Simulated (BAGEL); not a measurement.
# One shape, several levels: quartet BH2

Aim: a comparison of 5 runs (UHF/STO-3G, UHF/6-31G*, UHF/cc-pVTZ, CASPT2(5,6)/6-31G*, FCI/6-31G*) of quartet BH2. 

The calculation is run with BAGEL 1.2.2.

1 further run of the same task is left out (set aside as unsound or not needed).

## Step 1: Starting point

The species is BH2 (3 atoms), meant as a quartet with charge 0. As SMILES of the parent species, `[BH2]`. The shape is that of a GFN2-xTB optimisation. That shape belongs to the parent species and isn't relaxed for this state.

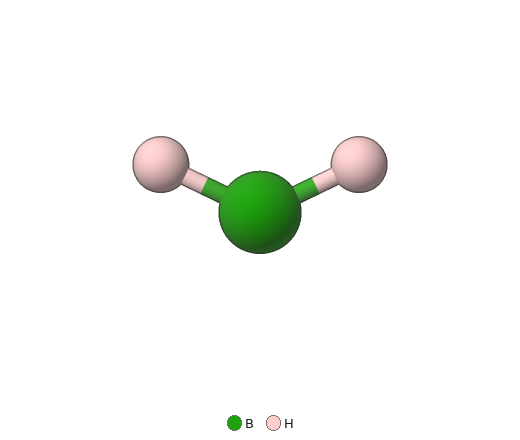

The structure, seen from a chosen angle (boron green, hydrogen pink).

## Step 2: A single-point energy at UHF/STO-3G (density fitting with qzvpp-jkfit) (run 1)

The input, input.json:

```json
{ "bagel" : [

{
  "title" : "molecule",
  "basis" : "sto-3g",
  "df_basis" : "qzvpp-jkfit",
  "angstrom" : true,
  "geometry" : [
    { "atom" : "B", "xyz" : [    0.262840,   -0.166230,    0.128640 ] },
    { "atom" : "H", "xyz" : [    0.280020,    0.985320,    0.260980 ] },
    { "atom" : "H", "xyz" : [   -0.542860,   -0.819090,   -0.389630 ] }
  ]
},
{ "title" : "uhf", "nopen" : 3 },
{ "title" : "print", "file" : "orbitals.molden", "orbitals" : true }

]}
```

The run is started by

```
BAGEL_NUM_THREADS=1 BAGEL input.json > input.out
```

What it wrote:

```text
* using 1 threads per process

  ===============================================================
  ===============================================================

  *** Geometry ***

  { "atom" : "B", "xyz" : [      0.496696,     -0.314129,      0.243094 ] },
  { "atom" : "H", "xyz" : [      0.529161,      1.861985,      0.493181 ] },
  { "atom" : "H", "xyz" : [     -1.025857,     -1.547856,     -0.736294 ] },

  Number of auxiliary basis functions:      111

  Since a DF basis is specified, we compute 2- and 3-index integrals:
    o Being stored without compression. Storage requirement is 0.000 GB

  Number of basis functions:        7
  Number of electrons      :        7

    * METHOD: MOLECULE                             0.01

  *** Open-shell HF ***

  === Nuclear Repulsion ===
     4.8182438468

      * DIIS with orbital gradients will be used.

  === UHF iteration (sto-3g) ===
      0        -25.13015631          0.05703044           0.00
      1        -25.15684381          0.02176685           0.00
      2        -25.16050219          0.00977177           0.00
      3        -25.16136871          0.00044797           0.00
      4        -25.16137103          0.00007572           0.00
      5        -25.16137125          0.00001073           0.00
      6        -25.16137125          0.00000150           0.00
      7        -25.16137125          0.00000129           0.00
      8        -25.16137125          0.00000089           0.00
      9        -25.16137125          0.00000021           0.00
     10        -25.16137125          0.00000003           0.00
     11        -25.16137125          0.00000001           0.00
    * SCF iteration converged.

    * S^2 (UHF) is 3.7538

    * Permanent dipole moment:
           (    0.263982,    -0.166640,     0.129235) a.u.

    * METHOD: UHF                                  0.02

    * METHOD: PRINT                                0.00

  ===============================================================
```

Wall time 0.18 s (1 thread of Intel Xeon 6975P-C (Granite Rapids), shared host).

## Step 3: The energy at UHF/6-31G(d) (density fitting with qzvpp-jkfit, spherical functions) (run 2)

The input, input.json:

```json
{ "bagel": [

{
  "title": "molecule",
  "basis": "6-31gs.json",
  "df_basis": "qzvpp-jkfit",
  "angstrom": "true",
  "geometry": [
    { "atom": "B", "xyz": [       0.262840,      -0.166230,       0.128640 ] },
    { "atom": "H", "xyz": [       0.280020,       0.985320,       0.260980 ] },
    { "atom": "H", "xyz": [      -0.542860,      -0.819090,      -0.389630 ] }
  ]
},

{
  "title": "uhf",
  "nopen": 3
},

{
  "title": "print",
  "file": "orbitals.molden",
  "orbitals": "true"
}

]}
```

The basis set 6-31G* is read from a file made from the Basis Set Exchange's data (not shown).

The run is started by

```
BAGEL_NUM_THREADS=1 BAGEL input.json > input.out
```

What it wrote:

```text
* using 1 threads per process

  ===============================================================
  ===============================================================

  *** Geometry ***

  { "atom" : "B", "xyz" : [      0.496696,     -0.314129,      0.243094 ] },
  { "atom" : "H", "xyz" : [      0.529161,      1.861985,      0.493181 ] },
  { "atom" : "H", "xyz" : [     -1.025857,     -1.547856,     -0.736294 ] },

  Number of auxiliary basis functions:      111

  Since a DF basis is specified, we compute 2- and 3-index integrals:
    o Being stored without compression. Storage requirement is 0.000 GB

  Number of basis functions:       18
  Number of electrons      :        7

    * METHOD: MOLECULE                             0.01

  *** Open-shell HF ***

  === Nuclear Repulsion ===
     4.8182438468

      * DIIS with orbital gradients will be used.

  === UHF iteration (6-31gs.json) ===
      0        -25.51060308          0.04665783           0.00
      1        -25.54011242          0.01499534           0.00
      2        -25.54455351          0.00702628           0.00
      3        -25.54592998          0.00150545           0.00
      4        -25.54599940          0.00015531           0.00
      5        -25.54600197          0.00004271           0.00
      6        -25.54600235          0.00001834           0.00
      7        -25.54600242          0.00000411           0.00
      8        -25.54600243          0.00000130           0.00
      9        -25.54600243          0.00000117           0.00
     10        -25.54600243          0.00000108           0.00
     11        -25.54600243          0.00000079           0.00
     12        -25.54600243          0.00000017           0.00
     13        -25.54600243          0.00000005           0.00
     14        -25.54600243          0.00000002           0.00
     15        -25.54600243          0.00000000           0.00
    * SCF iteration converged.

    * S^2 (UHF) is 3.7573

    * Permanent dipole moment:
           (    0.401166,    -0.253169,     0.196403) a.u.

    * METHOD: UHF                                  0.02

    * METHOD: PRINT                                0.00

  ===============================================================
```

It took 0.18 s on 1 thread of Intel Xeon 6975P-C (Granite Rapids), shared host.

## Step 4: A single-point energy at UHF/cc-pVTZ (density fitting with qzvpp-jkfit) (run 3)

The input, job.json:

```json
{ "bagel": [

{
  "title": "molecule",
  "basis": "cc-pvtz.json",
  "df_basis": "qzvpp-jkfit",
  "angstrom": true,
  "geometry": [
    { "atom": "B", "xyz": [    0.262840,   -0.166230,    0.128640 ] },
    { "atom": "H", "xyz": [    0.280020,    0.985320,    0.260980 ] },
    { "atom": "H", "xyz": [   -0.542860,   -0.819090,   -0.389630 ] }
  ]
},
{ "title": "uhf", "nopen": 3 },
{ "title": "print", "file": "orbitals.molden", "orbitals": true }

]}
```

The basis set cc-pVTZ is read from a file made from the Basis Set Exchange's data (not shown).

The run is started by

```
BAGEL_NUM_THREADS=1 BAGEL job.json > job.out
```

What it wrote:

```text
* using 1 threads per process

  ===============================================================
  ===============================================================

  *** Geometry ***

  { "atom" : "B", "xyz" : [      0.496696,     -0.314129,      0.243094 ] },
  { "atom" : "H", "xyz" : [      0.529161,      1.861985,      0.493181 ] },
  { "atom" : "H", "xyz" : [     -1.025857,     -1.547856,     -0.736294 ] },

  Number of auxiliary basis functions:      111

  Since a DF basis is specified, we compute 2- and 3-index integrals:
    o Being stored without compression. Storage requirement is 0.003 GB

  Number of basis functions:       58
  Number of electrons      :        7

    * METHOD: MOLECULE                             0.01

  *** Open-shell HF ***

  === Nuclear Repulsion ===
     4.8182438468

      * DIIS with orbital gradients will be used.

  === UHF iteration (cc-pvtz.json) ===
      0        -25.52268423          0.02302266           0.00
      1        -25.55495868          0.00846321           0.00
      2        -25.56047819          0.00425827           0.00
      3        -25.56252766          0.00124536           0.00
      4        -25.56271038          0.00015668           0.00
      5        -25.56271657          0.00002942           0.00
      6        -25.56271709          0.00001054           0.00
      7        -25.56271716          0.00000424           0.00
      8        -25.56271717          0.00000099           0.00
      9        -25.56271717          0.00000083           0.00
     10        -25.56271717          0.00000081           0.00
     11        -25.56271717          0.00000079           0.00
     12        -25.56271717          0.00000070           0.00
     13        -25.56271717          0.00000033           0.00
     14        -25.56271717          0.00000009           0.00
     15        -25.56271717          0.00000003           0.00
     16        -25.56271717          0.00000001           0.00
    * SCF iteration converged.

    * S^2 (UHF) is 3.7605

    * Permanent dipole moment:
           (    0.396348,    -0.248605,     0.194207) a.u.

    * METHOD: UHF                                  0.06

    * METHOD: PRINT                                0.00

  ===============================================================
```

Wall time 0.22 s (1 thread of Intel Xeon 6975P-C (Granite Rapids), shared host).

Run 4 isn't shown in full; the table further down has it.

## Step 5: The energy at FCI/6-31G(d) (density fitting with qzvpp-jkfit, spherical functions) (run 5)

The input, input.json:

```json
{ "bagel" : [

{
  "title" : "molecule",
  "basis" : "6-31gs.json",
  "df_basis" : "qzvpp-jkfit",
  "angstrom" : true,
  "geometry" : [
    { "atom" : "B", "xyz" : [    0.262840,   -0.166230,    0.128640 ] },
    { "atom" : "H", "xyz" : [    0.280020,    0.985320,    0.260980 ] },
    { "atom" : "H", "xyz" : [   -0.542860,   -0.819090,   -0.389630 ] }
  ]
},
{ "title" : "hf", "charge" : 1 },
{ "title" : "fci", "nstate" : 1, "ncore" : 1, "nspin" : 3 }

]}
```

The basis set 6-31G* is read from a file made from the Basis Set Exchange's data (not shown).

The run is started by

```
BAGEL_NUM_THREADS=1 BAGEL input.json > input.out
```

What it wrote:

```text
* using 1 threads per process

  ===============================================================
  ===============================================================

  *** Geometry ***

  { "atom" : "B", "xyz" : [      0.496696,     -0.314129,      0.243094 ] },
  { "atom" : "H", "xyz" : [      0.529161,      1.861985,      0.493181 ] },
  { "atom" : "H", "xyz" : [     -1.025857,     -1.547856,     -0.736294 ] },

  Number of auxiliary basis functions:      111

  Since a DF basis is specified, we compute 2- and 3-index integrals:
    o Being stored without compression. Storage requirement is 0.000 GB

  Number of basis functions:       18
  Number of electrons      :        7

    * METHOD: MOLECULE                             0.01

  *** RHF ***

  === Nuclear Repulsion ===
     4.8182438468

      * DIIS with orbital gradients will be used.

  === RHF iteration (6-31gs.json) ===
      0        -25.39488691          0.02710710           0.00
      1        -25.43216148          0.00656085           0.00
      2        -25.43402373          0.00127615           0.00
      3        -25.43409537          0.00025152           0.00
      4        -25.43409775          0.00002218           0.00
      5        -25.43409778          0.00000116           0.00
      6        -25.43409778          0.00000013           0.00
      7        -25.43409778          0.00000001           0.00
      8        -25.43409778          0.00000000           0.00
    * SCF iteration converged.

    * Permanent dipole moment:
           (   -0.338170,     0.213889,    -0.165511) a.u.

    * METHOD: HF                                   0.02

  ---------------------------
        FCI calculation
  ---------------------------

  Performs exactly the same way as Knowles & Handy 1984 CPL

  o alpha-beta strings
      length:          2397
  o size of the space
      determinant space:  40460
      spin-adapted space: 34272

  o single displacement lists (alpha)
      length:        133280
  o single displacement lists (beta)
      length:           289
 Constructing space of all determinants that can formed by removing 1 electron from 4 alpha and 1 beta electrons.

 Space is made up of 4 determinants.
  o forming links

     guess   0:   closed 1................    open .111.............

  === FCI iteration ===

      0  0       -25.50968200     2.10e-03      0.09
      1  0       -25.60862660     7.64e-04      0.11
      2  0       -25.61838021     2.32e-04      0.13
      3  0       -25.61925806     7.01e-05      0.10
      4  0       -25.61933464     1.88e-05      0.09
      5  0       -25.61933974     4.80e-06      0.09
      6  0       -25.61934007     1.29e-06      0.09
      7  0       -25.61934010     4.04e-07      0.09
      8  0       -25.61934010     1.39e-07      0.09
      9  0       -25.61934010     4.41e-08      0.09
     10  0       -25.61934010     1.38e-08      0.09
     11  0       -25.61934010     4.23e-09      0.09
     12  0       -25.61934010     1.31e-09      0.09
     13  0       -25.61934010     3.88e-10      0.09
     14  0       -25.61934010     1.02e-10      0.10
     15  0 *     -25.61934010     3.67e-11      0.13

     * ci vector, state   0, <S^2> = 3.7500
       2aaa.............     0.9500321560
       aa2a.............    -0.1232265383
       a2.a.a...........    -0.0989048336
       2.aa.a...........     0.0847907669
       abaaa............     0.0732227592
       2aa......a.......     0.0574184838
       aaaba............    -0.0561667294
       2a.aa............    -0.0549342374
       abaa......a......     0.0516725358

    * METHOD: FCI                                  1.63

  ===============================================================
```

Run time: 1.8 s. Hardware: 1 thread of Intel Xeon 6975P-C (Granite Rapids), shared host; peak memory 0.1 GiB.

## Step 6: All runs side by side

```csv
run,level,iteration cap,active rule,energy (Eh),dipole moment (D),⟨S²⟩,wall time
1,UHF/STO-3G (density fitting with qzvpp-jkfit),–,–,-25.161371,0.86,3.754,0.18 s
2,"UHF/6-31G* (density fitting with qzvpp-jkfit, spherical functions)",–,–,-25.546002,1.30,3.757,0.18 s
3,UHF/cc-pVTZ (density fitting with qzvpp-jkfit),–,–,-25.562717,1.29,3.760,0.22 s
4,"CASPT2(5,6)/6-31G* (density fitting with qzvpp-jkfit, spherical functions)",200,valence,-25.614922,–,–,0.3 s
5,"FCI/6-31G* (density fitting with qzvpp-jkfit, spherical functions)",–,–,-25.619340,–,–,1.8 s
```

## Step 7: Outcome

| quantity | value |
| --- | --- |
| run 5: total energy | -25.61934 Eh |

What this shows: Against full CI in this basis: UHF +73.3 mEh; CASPT2(5,6) +4.4 mEh. Over runs 1, 2, 3 the dipole moment (its size) runs from 0.86 D (UHF/STO-3G) to 1.30 D (UHF/6-31G*). In run 1 the basis is minimal, so the values are rough. All runs together took 2.7 s, the longest 1.8 s.
